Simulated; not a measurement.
**Run report: BeSnP2, Wannier-function calculation**

- system: BeSnP2 (P-4m2, 4 atoms in the cell)
- method: DFT, PBE, plane waves, PAW, no spin polarisation

The structure was built on a prototype by a generator; it need not be a known phase. The geometry comes from this level: r2SCAN. It belongs to a series of runs on one base structure; here: no frozen window.

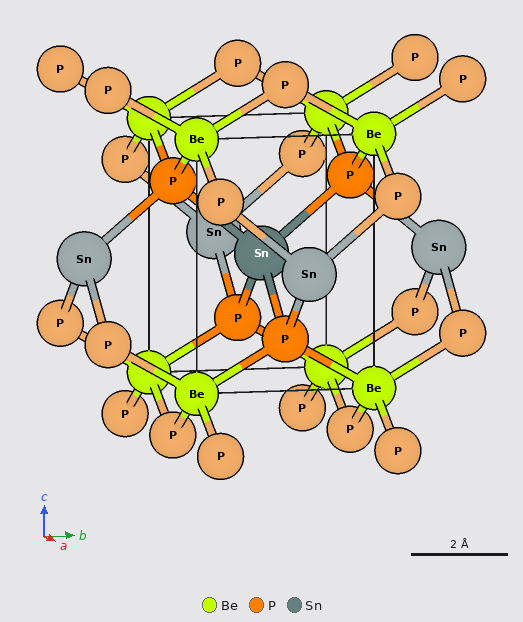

The input geometry (ball-and-stick view of the cell of the calculation, seen slightly off an axis; neighbours outside the cell are drawn fainter). An atom can appear more than once, as a periodic image.

**Input**
```yaml
crystal:
  lattice:
    - [3.8603581535, 0.0, 0.0]
    - [0.0, 3.8603581535, 0.0]
    - [0.0, 0.0, 5.3845528571]
  atoms:
    - { symbol: Be, position: [0.0, 0.0, 0.0] }
    - { symbol: P, position: [0.0, 0.5, 0.2043383486] }
    - { symbol: Sn, position: [0.5, 0.5, 0.5] }
    - { symbol: P, position: [0.5, 0.0, 0.7956616514] }
kpoints:
  mp_grid: { grid: [6, 6, 4] }
  band_path:
    path:
      - [[0.0, 0.0, 0.0], [-1.634421418478e-51, 0.5, -9.497080833923e-34], [0.5, 0.5, -3.588217021718e-19], [0.0, 0.0, 0.0], [-7.73708319617e-36, -4.974429192413e-50, 0.5], [-7.73708319617e-36, 0.5, 0.5], [0.5, 0.5, 0.5], [-7.73708319617e-36, -4.974429192413e-50, 0.5]]
      - [[-1.634421418478e-51, 0.5, -9.497080833923e-34], [-7.73708319617e-36, 0.5, 0.5]]
      - [[0.5, 0.5, -3.588217021718e-19], [0.5, 0.5, 0.5]]
    npoints: 10
hamiltonian:
  xc: pbe
scf:
  occupations: { method: fixed }
  n_extra_bands: 8
output:
  forces: false
  stress: false
  eigenvalues: true
  wannier:
    kmesh: [4, 4, 4]
    projections:
      - { species: Sn, l: s, shell: 5 }
      - { species: Be, l: s, shell: 2 }
      - { species: P, l: p, shell: 3 }
    minimise: true
    write_hr: true
    conv_tol: 1.0e-08
    max_iter: 1000
    disentanglement: { window: [-15.93, 16.8] }
  write_density: true
  write_potential: true
  elf: true
  volumetric_format: npy
```

**File wannier.win**
```
! dft wannier90 interface
! projections by site (counted from 0) and shell: 2 5S, 0 2S, 1 3P, 3 3P
! states of the run's bands (counted from 1): 6-24
num_bands = 19
num_wann  = 8
num_iter  = 2000
conv_tol = 1e-8
conv_window = 5
dis_win_min = -15.93
dis_win_max = 16.8
dis_num_iter = 10000
guiding_centres = true
write_hr = true

begin unit_cell_cart
Ang
             3.8603581535                      0.0                      0.0
                      0.0             3.8603581535                      0.0
                      0.0                      0.0             5.3845528571
end unit_cell_cart

begin atoms_frac
Be                       0.0                      0.0                      0.0
P                        0.0                      0.5             0.2043383486
Sn                       0.5                      0.5                      0.5
P                        0.5                      0.0             0.7956616514
end atoms_frac

mp_grid = 4 4 4
```

Run on 4 threads of Arm Neoverse V2, 24 GiB of memory available, shared host.

Command:
```bash
dft run input.yaml --threads 4 --pin off --max-ram 3686MiB --backend cpu --events-out ev --progress --plain --runs-dir out
```

**Log**
```
scf.n_extra_bands = 8 over 13 filled bands (N_el = 26.0): the run solves 21 bands
Engine: dft, aarch64-unknown-linux-gnu
Pseudopotentials: kind: paw
Pseudopotential: Be, paw, valence charge 2, recommended cutoff 420 eV (normal), Be.paw
Pseudopotential: P, paw, valence charge 5, recommended cutoff 420 eV (normal), P.paw
Pseudopotential: Sn, paw, valence charge 14, recommended cutoff 420 eV (normal), Sn.paw
Functional definition: PBE
  parameter kappa = 0.804
  parameter beta = 0.06672455060314922
  exchange = pbe_x(kappa = kappa, mu = beta*pi^2/3)
  correlation = pbe_c(beta = beta)
Crystal: 4 atoms, lattice volume = 80.243 Å³
Basis set: ecut = 420 eV, 1545 PW (Γ)
Bands: 21, of which v1, the nominal top of the filled ones, is band 13 counted from 1 (12 counted from 0)
Symmetry: 8 space group operations
Space group: P-4m2 (ITA 115), of the structure as read, at distance tolerance 4.3e-5 Å
k-points: 30 of 144 (time reversal used)
Non-local potential: Be, projectors of the file, l = 0: 2, l = 1: 2, l = 2: 1
Non-local potential: P, projectors of the file, l = 0: 2, l = 1: 2, l = 2: 2
Non-local potential: Sn, projectors of the file, l = 0: 2, l = 1: 2, l = 2: 2, l = 3: 2
PAW form: soft (Blöchl's): semilocal exchange-correlation on the pseudo side does not see the compensation charge
PAW one-centre angular grid: Be, 110 points (default); XC on 64 Gauss nodes
PAW one-centre angular grid: P, 110 points (default); XC on 64 Gauss nodes
PAW one-centre angular grid: Sn, 590 points (default); XC on 64 Gauss nodes
Initial density: superposition of atomic densities (neutral atoms: chi_scale 0, normalization atom), corrected by the library's trained network
Initial wavefunctions: pseudopotential atomic-orbital guess
Functional: x = pbe(κ = 0.804, μ = 0.2195149727645171), c = pbe(β = 0.06672455060314922)
SCF iter   1: F=—  HF=-7629.220857 eV  |F-HF|=—  |Δ(HF+E_count)|=         —  Δρ=1.02e-3  dr2=7.98e-4  ethr=1.77e-3  ⟨swp⟩=5.5  Hψ=2956  notcnv=0  defer=168
preconditioner: auto → none  [insulator: Δε(μ)=0.535 eV  Ē_g=10.149 eV  n_scr=14 (ndim 8)  ℏωp=16.6 eV  f_vac=0.000  ε∞_Penn≈3.7]
SCF iter   2: F=—  HF=-7629.219939 eV  |F-HF|=—  |Δ(HF+E_count)|=   9.17e-4  Δρ=6.46e-4  dr2=3.40e-4  ethr=3.07e-6  ⟨swp⟩=2.9  Hψ=1454  notcnv=0  defer=177
SCF iter   3: F=—  HF=-7629.219956 eV  |F-HF|=—  |Δ(HF+E_count)|=   1.68e-5  Δρ=3.22e-4  dr2=5.92e-5  ethr=1.31e-6  ⟨swp⟩=2.1  Hψ=760  notcnv=0  defer=177
SCF iter   4: F=—  HF=-7629.220041 eV  |F-HF|=—  |Δ(HF+E_count)|=   8.43e-5  Δρ=1.31e-4  dr2=3.95e-5  ethr=2.28e-7  ⟨swp⟩=2.2  Hψ=898  notcnv=0  defer=172
SCF iter   5: F=—  HF=-7629.220037 eV  |F-HF|=—  |Δ(HF+E_count)|=   3.07e-6  Δρ=6.33e-5  dr2=4.88e-6  ethr=1.52e-7  ⟨swp⟩=2.0  Hψ=697  notcnv=0  defer=174
SCF iter   6: F=—  HF=-7629.220036 eV  |F-HF|=—  |Δ(HF+E_count)|=   1.60e-6  Δρ=1.79e-5  dr2=3.02e-7  ethr=1.88e-8  ⟨swp⟩=3.0  Hψ=1034  notcnv=0  defer=174
SCF iter   7: F=-7629.220036 eV  HF=-7629.220036 eV  |F-HF|=1.77e-8  |Δ(HF+E_count)|=   5.50e-9  Δρ=6.11e-6  dr2=3.59e-8  ethr=3.85e-10  ⟨swp⟩=10.8  Hψ=3557  notcnv=0
SCF 1 converged in 7 iterations: F = -7629.220036 eV  dr2 = 3.59e-8
  greatest PAW one-centre occupation: 0.991 electrons in one spin orbital (limit 2), on the Sn atom at site 2 (counted from 0), in its partial waves of l = 2
NSCF: frozen V_eff on 93 k-points
NSCF: frozen V_eff on 21 k-points
the Wannier pass solved 21 of the 64 points of its mesh, and has the states at the others by symmetry: states obtained by the crystal's operations at points that were solved too leave a residual of 2.54e-13 eV (read by the count's bands and the next), within 8.33e-6 eV
NSCF: frozen V_eff on 21 k-points
the Wannier pass solved 21 of the 64 points of its mesh, and has the states at the others by symmetry: states obtained by the crystal's operations at points that were solved too leave a residual of 3.50e-13 eV (read by the count's bands and the next), within 8.33e-6 eV
SCF converged after 7 iterations
Free energy (F): -7629.220036 eV
Harris-Foulkes:  -7629.220036 eV  (|F-HF|=1.77e-8)
Internal energy: -7629.220036 eV  (E = F + TS)
E sigma→0 (E₀):  -7629.220036 eV
Fermi energy:    7.087290 eV
--- Per-component energies (eV) ---
  E_band       = -110.679039
  E_kinetic    = 346.668737
  E_local      = -1372.824378  (includes V_loc(G=0)·N_el)
  E_nonlocal   = 41.263983
  E_hartree    = 744.094960
  E_xc         = -523.670714
  E_vxc        = -236.524088  (∫ρ·V_xc dr)
  E_paw        = -5338.199344  (= ΣΔE_a)
  E_vpaw       = -377.447978  (= ΣTr[D̂ρ^β])
  E_aug_tail   = 0.000005  (compensation charges beyond the density's cutoff)
  E_ewald      = -1526.553285
  E_smearing   = -0.000000  (= −TS)
  E_closure    = -0.000000  (closes the sum)
  Σ components = -7629.220036   (vs F -7629.220036, Δ=0.00e0)
--- Band table (eV; the first three rows and the last of 30) ---
  k-point 0: bands = ["-14.3631", "-14.3059", "-14.3059", "-14.2686", "-14.2526", "-5.3500", "-2.4785", "0.6616", "4.2194", "4.2194", "6.6373", "7.0873", "7.0873", "8.3633", "8.9001", "10.1738", "10.5639", "10.5639", "10.7808", "16.4315", "16.4891"]
  k-point 1: bands = ["-14.3632", "-14.3061", "-14.3061", "-14.2679", "-14.2526", "-5.1051", "-3.1976", "1.6054", "4.4828", "4.4828", "5.6023", "6.3817", "6.3817", "8.4339", "9.8046", "10.2370", "10.8908", "11.5012", "11.5012", "14.6178", "15.7453"]
  k-point 2: bands = ["-14.3632", "-14.3063", "-14.3063", "-14.2672", "-14.2526", "-4.5947", "-4.0471", "2.8117", "4.3627", "5.0852", "5.0852", "5.4540", "5.4540", "9.1492", "9.2106", "10.9055", "11.4050", "12.7813", "12.7813", "13.1410", "14.3010"]
  k-point 29: bands = ["-14.3345", "-14.3345", "-14.2793", "-14.2749", "-14.2438", "-2.4956", "-2.4956", "-0.3014", "2.6180", "2.6434", "3.4598", "3.4598", "4.2793", "11.1369", "11.4871", "11.4871", "12.5741", "13.1445", "13.1445", "13.2600", "14.0890"]
Wannier search: line search 1 of at most 1000: gauge-dependent spread (as the search counts it) 33.3935164 Å², largest recent change 6.6e0 Å² and fall left 7.9e0 Å² against conv_tol 1.0e-8 Å², 0 stops escaped
```

**File rho_z.tsv**
```
# z_ang	rho[e/angstrom^3]
# format = dft-planar-average/11
# lattice	3.860358154	0.000000000	0.000000000
# lattice	0.000000000	3.860358154	0.000000000
# lattice	0.000000000	0.000000000	5.384552857
# sites	4
# site	4	0.000000000	0.000000000	0.000000000
# site	15	0.000000000	1.930179077	1.100270639
# site	50	1.930179077	1.930179077	2.692276429
# site	15	1.930179077	0.000000000	4.284282218
0.000000	1.726193e-1
0.149571	1.791896e-1
0.299142	1.963847e-1
0.448713	2.168737e-1
0.598284	2.313368e-1
0.747855	2.350269e-1
0.897425	2.314875e-1
1.046996	2.276538e-1
1.196567	2.277550e-1
1.346138	2.325193e-1
1.495709	2.393339e-1
1.645280	2.446151e-1
1.794851	2.517327e-1
1.944422	2.767168e-1
2.093993	3.447629e-1
2.243564	4.756824e-1
2.393135	6.576407e-1
2.542706	8.278801e-1
2.692276	8.988277e-1
2.841847	8.278801e-1
2.991418	6.576407e-1
3.140989	4.756824e-1
3.290560	3.447629e-1
3.440131	2.767168e-1
3.589702	2.517327e-1
3.739273	2.446151e-1
3.888844	2.393339e-1
4.038415	2.325193e-1
4.187986	2.277550e-1
4.337556	2.276538e-1
4.487127	2.314875e-1
4.636698	2.350269e-1
4.786269	2.313368e-1
4.935840	2.168737e-1
5.085411	1.963847e-1
5.234982	1.791896e-1
```

**File v_z.tsv**
```
# z_ang	v_es[eV]	v_tot[eV]
# format = dft-planar-average/11
# xc	pbe
# density_cutoff_ev	1680
# datasets	Be=:simpson_from_first_knot:soft	P=:simpson_from_first_knot:soft	Sn=:simpson_from_first_knot:soft
# lattice	3.860358154	0.000000000	0.000000000
# lattice	0.000000000	3.860358154	0.000000000
# lattice	0.000000000	0.000000000	5.384552857
# sites	4
# site	4	0.000000000	0.000000000	0.000000000
# site	15	0.000000000	1.930179077	1.100270639
# site	50	1.930179077	1.930179077	2.692276429
# site	15	1.930179077	0.000000000	4.284282218
0.000000	4.639507e0	-4.512565e0
0.149571	4.711341e0	-4.435670e0
0.299142	4.742456e0	-4.380251e0
0.448713	4.384631e0	-4.724550e0
0.598284	3.587553e0	-5.612479e0
0.747855	2.532670e0	-6.824014e0
0.897425	1.609593e0	-7.898403e0
1.046996	1.152949e0	-8.454266e0
1.196567	1.224168e0	-8.378839e0
1.346138	1.815129e0	-7.683729e0
1.495709	2.816206e0	-6.543451e0
1.645280	3.846787e0	-5.427778e0
1.794851	4.396943e0	-4.865213e0
1.944422	4.449162e0	-4.925879e0
2.093993	4.485971e0	-5.192932e0
2.243564	4.934628e0	-5.203140e0
2.393135	5.716963e0	-4.910065e0
2.542706	6.453439e0	-4.547294e0
2.692276	6.753267e0	-4.385799e0
2.841847	6.453439e0	-4.547294e0
2.991418	5.716963e0	-4.910065e0
3.140989	4.934628e0	-5.203140e0
3.290560	4.485971e0	-5.192932e0
3.440131	4.449162e0	-4.925879e0
3.589702	4.396943e0	-4.865213e0
3.739273	3.846787e0	-5.427778e0
3.888844	2.816206e0	-6.543451e0
4.038415	1.815129e0	-7.683729e0
4.187986	1.224168e0	-8.378839e0
4.337556	1.152949e0	-8.454266e0
4.487127	1.609593e0	-7.898403e0
4.636698	2.532670e0	-6.824014e0
4.786269	3.587553e0	-5.612479e0
4.935840	4.384631e0	-4.724550e0
5.085411	4.742456e0	-4.380251e0
5.234982	4.711341e0	-4.435670e0
```

**File wannier.spreads.toml**
```
omega_i_ang2 = 8.531818056677992
omega_d_ang2 = 0.0006029273282169882
omega_od_ang2 = 1.772113099659192
omega_total_ang2 = 10.3045340836654
least_projectability = 1.0708076001233228e-13
b_vectors_match_mmn = true
n_iter = 49
converged = true
rejected_fitted_steps = 2
dis_converged = true
dis_n_iter = 185
dis_n_moved = 1

[[wannier]]
r = [-1.335153718086227, 3.8603522815547, -0.7374584349245827]
spread = 1.2417789321366328

[[wannier]]
r = [0.000006552343162890745, 1.3351589417409002, 0.7374569013177127]
spread = 1.2417814176009094

[[wannier]]
r = [1.3351759952969229, -0.000006457776116190703, 4.647103057056271]
spread = 1.2417861783317257

[[wannier]]
r = [0.000005929030131416401, 2.5251832137667902, 0.7374544266362635]
spread = 1.2417875962009965

[[wannier]]
r = [1.9301780230644205, -0.4940858029946213, 3.8931227391199887]
spread = 1.3343377177824216

[[wannier]]
r = [0.49407896438630694, 1.930178896473785, 1.4914256255642624]
spread = 1.3343438015172309

[[wannier]]
r = [1.9301763058514823, 0.49407927160713777, 3.8931581624975657]
spread = 1.3343586859160084

[[wannier]]
r = [-0.4940781114371794, 1.930179067076379, 1.4913942561394347]
spread = 1.334359754179503

[[curvature_check]]
after_line_search = 49
omega_tilde_before_ang2 = 1.7727160269874092
krylov_steps = 32
lowest_ritz_value_ang2 = 0.42487899856875705
residual_ang2 = 1.4040800660810522e-9
settled = true
outcome = "no-negative-curvature"
```

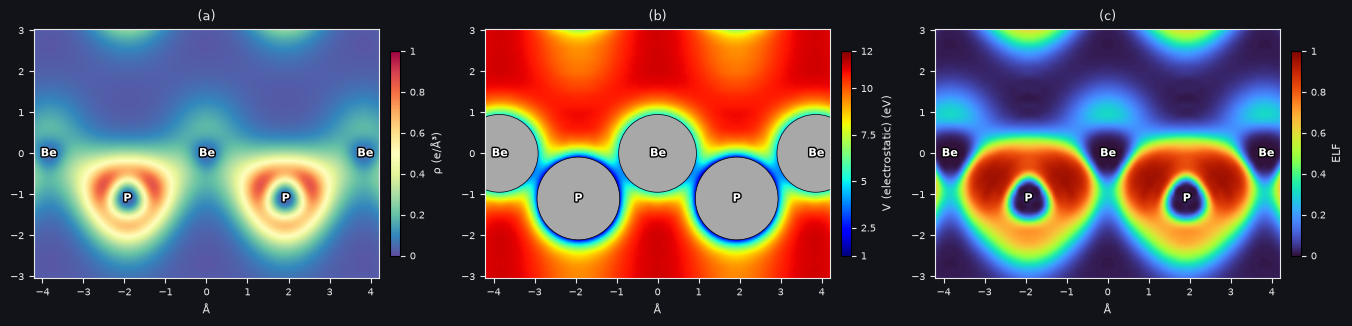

(a) valence charge density (pseudo); (b) electrostatic potential energy of an electron; (c) electron localisation function on the (010) plane of the conventional cell. Grey discs, where drawn, cover atomic cores. The section cuts through Be and P sites. Away from the nuclei the density in this plane falls to 0.02 e/Å³ at its lowest. Outside the cores the potential energy rises away from the atoms and is highest about 2.1 Å from the nearest atoms; outside the discs it spans about 10 eV, and its zero is arbitrary. Core electrons are frozen (PAW), so the fields are smoothed inside the atomic spheres.

**Results in brief**

```tsv
quantity	value
outcome	converged
space group (tolerance 0.01 Å)	P-4m2 (115)
electrons treated	26
free energy	−7629.2200 eV
total spread of the Wannier functions	10.305 Å²
Fermi energy	7.087 eV
gap on the k-point mesh	0.54 eV
wall time	5.9 s (CPU time 22 s)
peak memory	0.39 GiB
```

**Remarks**

Settings chosen away from the usual ones: no frozen window.
